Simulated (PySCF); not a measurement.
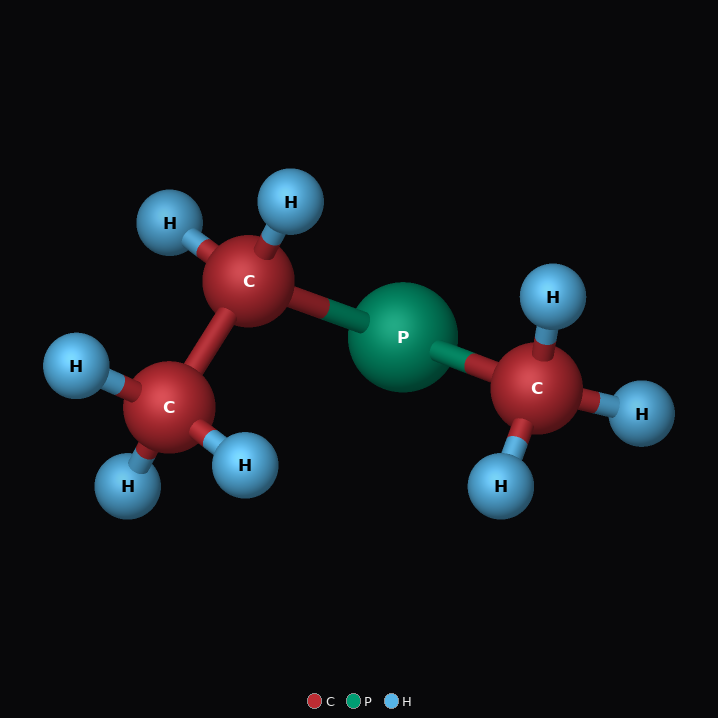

The species has charge −1 and is a spin singlet. The geometry was computed by an optimisation with GFN2-xTB. No frequency run is at hand to confirm it as a minimum. Method: ωB97X-D/def2-SVPD, gas phase (PySCF 2.14.0).

What does the calculation give?

The species is C₃H₈P⁻ (`CC[P-]C`).
- HOMO energy (Kohn–Sham orbital): −0.26 eV
- mean static polarisability: 87.7 bohr³

The geometry is semi-empirical. Around P such bond lengths and angles can be off by a tenth of an ångström or more and by several degrees, and values that hang on the shape move with them.

Run time: the TDDFT wB97X-D/def2-SVPD run behind this (12 atoms in its input) took 30 s of wall time on one thread (processor not recorded).
